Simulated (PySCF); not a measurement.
## Geometry relaxation, with input and output: C5H12O (part 1 of 2)

The run: geometry relaxation of C5H12O (n-BuOMe). Method and program: PBE0-D3(BJ)/def2-SVP geometry optimisation from a GFN2-xTB Hessian, gas phase (PySCF 2.14.0).

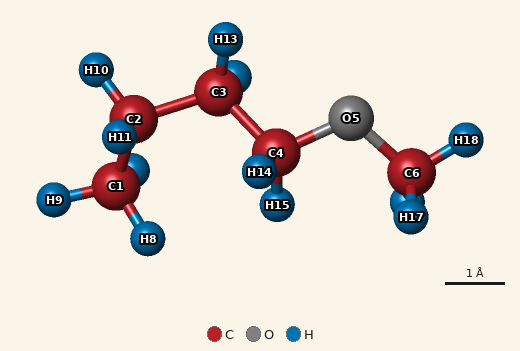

Fig. 1: The structure as given in the input (ball-and-stick view, seen at a tilt; atoms are numbered from 1 in the order of the input). Bond lengths as drawn: C–C 1.52 to 1.53 Å, C–H 1.09 to 1.10 Å and C–O 1.40 to 1.41 Å.

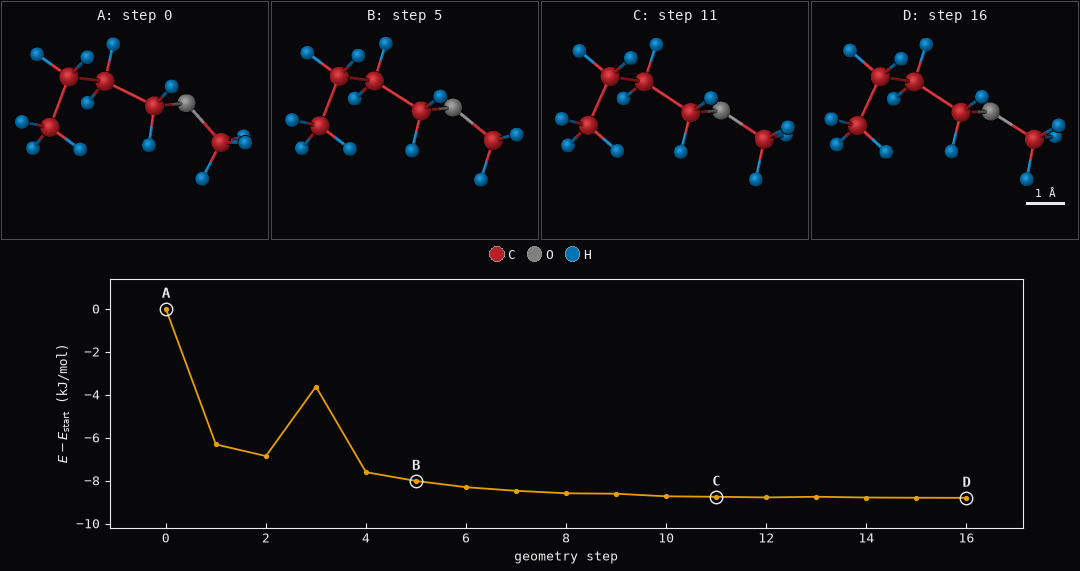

Fig. 2: Frames of the relaxation (ball-and-stick view, seen at a tilt) above the curves, on which the letters mark them (steps are counted from 0).

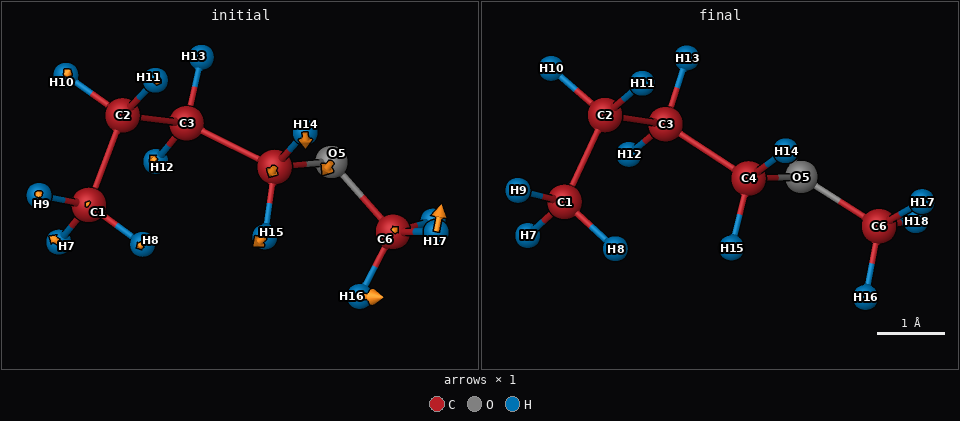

Fig. 3: Before (left) and after (right) the relaxation, at one scale (ball-and-stick view, seen at a tilt). The orange arrows give the displacements, at true length. After 16 geometry steps the energy has fallen by 8.80 kJ/mol. Largest force component: 0.71 eV/Å at the start, 0.005 eV/Å at the end. The atom that moves furthest after the best rigid fit is H16 (0.49 Å). Largest moves by element: H 0.49 Å, O 0.31 Å, C 0.23 Å. Among the contacts that change: C1–H7 1.088 → 1.102 Å, C4–O5 1.411 → 1.398 Å, O5–C6 1.401 → 1.390 Å, C3–C4 1.525 → 1.514 Å. (Atoms are counted from 1 in the order of the input.)

The input that produced these results follows, with the program's output.

**The input**
```
{"job": {"kind": "geom", "xc": "PBE0", "basis": "def2-SVP", "d3": "d3bj", "grid": 1, "maxiter": 40}, "charge": 0, "multiplicity": 1}
C     -2.383244    -0.539357    -0.185525
C     -1.733829     0.786572     0.195166
C     -0.300230     0.923149    -0.314556
C      0.673607    -0.042236     0.352286
O      1.977852     0.269675    -0.086939
C      2.835529    -0.838629    -0.097243
H     -2.338826    -0.688209    -1.262085
H     -1.882285    -1.373330     0.298980
H     -3.427496    -0.548721     0.118900
H     -2.325385     1.602420    -0.225965
H     -1.744010     0.897810     1.281886
H     -0.270568     0.758363    -1.392701
H      0.059840     1.935880    -0.125269
H      0.614009     0.054829     1.449147
H      0.434779    -1.084459     0.091023
H      2.470301    -1.620969    -0.775696
H      2.943041    -1.270660     0.906483
H      3.803518    -0.482413    -0.443855
```

The first line tells a small driver script what to run in PySCF; the rest is the geometry in Å.

Command:
```bash
OMP_NUM_THREADS=1 python <driver script> task.json out
```

**Output**
```
step      E/eV     max force
  0     -7413.73323   0.8469
  1     -7413.79870   0.3163
  2     -7413.80432   0.5565
  3     -7413.77081   1.0572
  4     -7413.81211   0.2081
  5     -7413.81633   0.0714
  6     -7413.81935   0.1795
  7     -7413.82109   0.1273
  8     -7413.82229   0.0937
  9     -7413.82250   0.2187
 10     -7413.82376   0.0400
 11     -7413.82397   0.0475
 12     -7413.82428   0.0424
 13     -7413.82396   0.1027
 14     -7413.82433   0.0522
 15     -7413.82444   0.0253
 16     -7413.82448   0.0065
```

**Trajectory as extended XYZ (Å, eV, eV/Å), 17 frames, from step=0 to step=16**
```
18
Properties=species:S:1:pos:R:3:forces:R:3 step=0 energy=-7413.73323
C    -2.3832   -0.5394   -0.1855    0.1790   0.6180   0.2680
C    -1.7338    0.7866    0.1952    0.3200  -0.4240  -0.4890
C    -0.3002    0.9231   -0.3146   -0.1430  -0.4390   0.7100
C     0.6736   -0.0422    0.3523    0.3150   0.5750  -0.5210
O     1.9779    0.2697   -0.0869   -0.1950  -0.3560  -0.0280
C     2.8355   -0.8386   -0.0972   -0.4770   0.6770   0.1380
H    -2.3388   -0.6882   -1.2621   -0.0110  -0.1370  -0.4680
H    -1.8823   -1.3733    0.2990    0.1570  -0.4420   0.1580
H    -3.4275   -0.5487    0.1189   -0.4330  -0.1160   0.0940
H    -2.3254    1.6024   -0.2260   -0.2030   0.2930  -0.0190
H    -1.7440    0.8978    1.2819   -0.0590   0.1490   0.3730
H    -0.2706    0.7584   -1.3927    0.0650  -0.0020  -0.4010
H     0.0598    1.9359   -0.1253    0.1780   0.3250   0.0000
H     0.6140    0.0548    1.4491   -0.0670  -0.0700   0.2340
H     0.4348   -1.0845    0.0910   -0.1280  -0.1860  -0.0140
H     2.4703   -1.6210   -0.7757   -0.0390  -0.2690  -0.1950
H     2.9430   -1.2707    0.9065    0.1420  -0.1940   0.2600
H     3.8035   -0.4824   -0.4439    0.3980  -0.0010  -0.1010
18
Properties=species:S:1:pos:R:3:forces:R:3 step=1 energy=-7413.79870
C    -2.3768   -0.5412   -0.1513    0.0300   0.1030   0.0180
C    -1.7398    0.7975    0.1937    0.0710  -0.0610  -0.0340
C    -0.3065    0.9546   -0.2997    0.0530  -0.1310   0.0470
C     0.6659   -0.0664    0.2680   -0.0340   0.1130  -0.0780
O     1.9526    0.2383   -0.1929    0.1280  -0.2780   0.0800
C     2.8443   -0.8327   -0.0750   -0.2030   0.1110  -0.0900
H    -2.3085   -0.7419   -1.2310   -0.0110  -0.0340  -0.0630
H    -1.8901   -1.3743    0.3740    0.0200  -0.0800   0.0200
H    -3.4391   -0.5555    0.1254   -0.0900  -0.0300   0.0180
H    -2.3444    1.6070   -0.2432   -0.0350   0.0570   0.0190
H    -1.7689    0.9482    1.2863   -0.0210   0.0300   0.0360
H    -0.2751    0.8772   -1.4017    0.0140   0.0210   0.0510
H     0.0696    1.9589   -0.0454    0.0250  -0.0060  -0.0130
H     0.6336   -0.0561    1.3829   -0.0050  -0.0270  -0.1100
H     0.3862   -1.0934   -0.0506   -0.0390   0.0770   0.0230
H     2.5397   -1.6901   -0.7154    0.0380   0.0730   0.0970
H     2.9323   -1.2028    0.9668   -0.0070   0.0430  -0.0120
H     3.8317   -0.4877   -0.4068    0.0650   0.0200  -0.0100
18
Properties=species:S:1:pos:R:3:forces:R:3 step=2 energy=-7413.80432
C    -2.4026   -0.5232   -0.1443    0.0050  -0.0050   0.0180
C    -1.7350    0.7982    0.2104   -0.0130   0.0020  -0.0360
C    -0.3116    0.9479   -0.3138    0.0720  -0.0540  -0.0110
C     0.6578   -0.1042    0.1973   -0.1010  -0.0010   0.0480
O     1.9426    0.2149   -0.2512    0.3140  -0.4410   0.1290
C     2.8731   -0.8146   -0.0383   -0.2690  -0.0880   0.0080
H    -2.3588   -0.7126   -1.2284   -0.0090   0.0000  -0.0350
H    -1.9220   -1.3772    0.3572    0.0090  -0.0140   0.0010
H    -3.4622   -0.5297    0.1514   -0.0140   0.0050   0.0070
H    -2.3398    1.6282   -0.1915    0.0050   0.0000   0.0090
H    -1.7404    0.9308    1.3063    0.0120   0.0010   0.0260
H    -0.3074    0.9080   -1.4200    0.0050   0.0170   0.1040
H     0.0871    1.9401   -0.0373   -0.0020  -0.0800  -0.0180
H     0.6284   -0.1519    1.3143   -0.0020   0.0100  -0.1830
H     0.3674   -1.1157   -0.1682    0.0040   0.1270   0.0470
H     2.5982   -1.7505   -0.5970    0.0940   0.3990   0.2500
H     2.9840   -1.0850    1.0439   -0.1020   0.1380  -0.3650
H     3.8478   -0.4638   -0.4067   -0.0080  -0.0150   0.0020
18
Properties=species:S:1:pos:R:3:forces:R:3 step=3 energy=-7413.77081
C    -2.4411   -0.5034   -0.1129   -0.1080  -0.3950  -0.1720
C    -1.7188    0.8042    0.1953   -0.2830   0.2340   0.2320
C    -0.2964    0.9086   -0.3424   -0.0770   0.4380  -0.2150
C     0.6462   -0.1439    0.1684    0.1450  -0.5280   0.5420
O     1.9628    0.2135   -0.1487   -0.7270   0.6930  -0.3300
C     2.9004   -0.7729   -0.0164    0.6970  -0.4780   0.1990
H    -2.4617   -0.7206   -1.2049    0.0280   0.1540   0.3170
H    -1.9608   -1.3820    0.3685   -0.0780   0.2840  -0.0810
H    -3.4959   -0.4949    0.2343    0.3180   0.0960  -0.0740
H    -2.3124    1.6541   -0.2021    0.1450  -0.2120  -0.0220
H    -1.7147    0.9738    1.2945    0.0770  -0.1280  -0.2040
H    -0.3012    0.8677   -1.4469   -0.0250   0.0010   0.0330
H     0.1372    1.8949   -0.0858   -0.1140  -0.1400   0.0230
H     0.5284   -0.2578    1.2784    0.0730   0.0520  -0.2520
H     0.3725   -1.1389   -0.2579    0.2330   0.1560  -0.0070
H     2.6617   -1.6623   -0.6263    0.0040  -0.1470  -0.1210
H     3.0145   -1.1180    1.0303   -0.0120  -0.0370   0.0990
H     3.8859   -0.3825   -0.3413   -0.2950  -0.0420   0.0320
18
Properties=species:S:1:pos:R:3:forces:R:3 step=4 energy=-7413.81211
C    -2.4092   -0.5232   -0.1565   -0.0160  -0.0780   0.0080
C    -1.7291    0.7881    0.2113   -0.0320   0.0600   0.0070
C    -0.3077    0.9371   -0.3192   -0.0210   0.0560  -0.0310
C     0.6664   -0.0874    0.2145   -0.0060   0.0040  -0.0770
O     1.9507    0.2126   -0.2446    0.0980  -0.0390  -0.0260
C     2.8667   -0.8164   -0.0402    0.0180   0.0170   0.0090
H    -2.4065   -0.6826   -1.2479    0.0020   0.0140   0.0190
H    -1.9105   -1.3935    0.3020   -0.0230   0.0430  -0.0210
H    -3.4592   -0.5405    0.1775    0.0450   0.0140  -0.0090
H    -2.3336    1.6290   -0.1714    0.0330  -0.0400   0.0090
H    -1.7241    0.9066    1.3101    0.0070  -0.0130  -0.0110
H    -0.3022    0.8746   -1.4200   -0.0180   0.0020  -0.0430
H     0.0862    1.9347   -0.0696   -0.0010   0.0400   0.0250
H     0.6411   -0.0938    1.3201    0.0000  -0.0210   0.2070
H     0.3723   -1.1026   -0.1099   -0.0280  -0.1260  -0.0500
H     2.5968   -1.7283   -0.6132    0.0040   0.0140   0.0520
H     2.9568   -1.1032    1.0301   -0.0250   0.0490  -0.0840
H     3.8518   -0.4715   -0.3889   -0.0370   0.0030   0.0170
18
Properties=species:S:1:pos:R:3:forces:R:3 step=5 energy=-7413.81633
C    -2.4101   -0.5204   -0.1352   -0.0030   0.0080  -0.0160
C    -1.7287    0.7980    0.2082    0.0000  -0.0110   0.0270
C    -0.3078    0.9378   -0.3258    0.0060  -0.0030  -0.0310
C     0.6555   -0.1148    0.1835   -0.0170  -0.0070   0.0100
O     1.9457    0.2078   -0.2434    0.0640   0.0100  -0.0300
C     2.8749   -0.8055   -0.0288   -0.0190   0.0520  -0.0320
H    -2.3994   -0.7031   -1.2227   -0.0020   0.0050   0.0090
H    -1.9184   -1.3797    0.3469    0.0030   0.0020  -0.0030
H    -3.4616   -0.5246    0.1911    0.0120   0.0050  -0.0020
H    -2.3313    1.6315   -0.1884   -0.0040   0.0040   0.0000
H    -1.7212    0.9336    1.3050    0.0010  -0.0100  -0.0120
H    -0.3101    0.8991   -1.4302    0.0030   0.0050   0.0420
H     0.1004    1.9260   -0.0540   -0.0070  -0.0330   0.0020
H     0.6142   -0.1691    1.2944   -0.0090  -0.0060  -0.0100
H     0.3681   -1.1206   -0.1895   -0.0010   0.0190  -0.0010
H     2.6255   -1.7177   -0.6051    0.0010  -0.0680   0.0010
H     2.9507   -1.0908    1.0387   -0.0050   0.0020   0.0460
H     3.8604   -0.4476   -0.3606   -0.0230   0.0260  -0.0010
18
Properties=species:S:1:pos:R:3:forces:R:3 step=6 energy=-7413.81935
C    -2.4266   -0.5092   -0.1411   -0.0120  -0.0150  -0.0230
C    -1.7240    0.7944    0.2174   -0.0100  -0.0010   0.0070
C    -0.3090    0.9277   -0.3346   -0.0190   0.0130  -0.0020
C     0.6537   -0.1335    0.1558    0.0020  -0.0440   0.0540
O     1.9435    0.1963   -0.2711   -0.0070  -0.0860   0.0120
C     2.8869   -0.7928   -0.0091   -0.0360  -0.1110   0.0250
H    -2.4516   -0.6642   -1.2343    0.0070   0.0200   0.0670
H    -1.9260   -1.3852    0.3035   -0.0270   0.0330  -0.0180
H    -3.4684   -0.5121    0.2184    0.0470  -0.0080  -0.0170
H    -2.3237    1.6430   -0.1536    0.0170  -0.0200   0.0090
H    -1.6975    0.9088    1.3169   -0.0020  -0.0150  -0.0280
H    -0.3254    0.8982   -1.4385    0.0040   0.0090   0.0220
H     0.1103    1.9099   -0.0586   -0.0090  -0.0250   0.0000
H     0.6148   -0.2066    1.2683    0.0050   0.0190  -0.0870
H     0.3641   -1.1349   -0.2314    0.0250   0.0530   0.0160
H     2.6438   -1.7503   -0.5259    0.0440   0.1540   0.0810
H     2.9817   -1.0148    1.0777   -0.0290   0.0490  -0.1240
H     3.8599   -0.4351   -0.3756    0.0010  -0.0250   0.0060
```

Cost: a run of the PySCF calculation behind this (18 atoms in its input) needed 2.8 min of wall time on one thread of Intel Xeon Platinum 8259CL, with a peak memory of 0.61 GiB. The host was shared, so the time is rough.
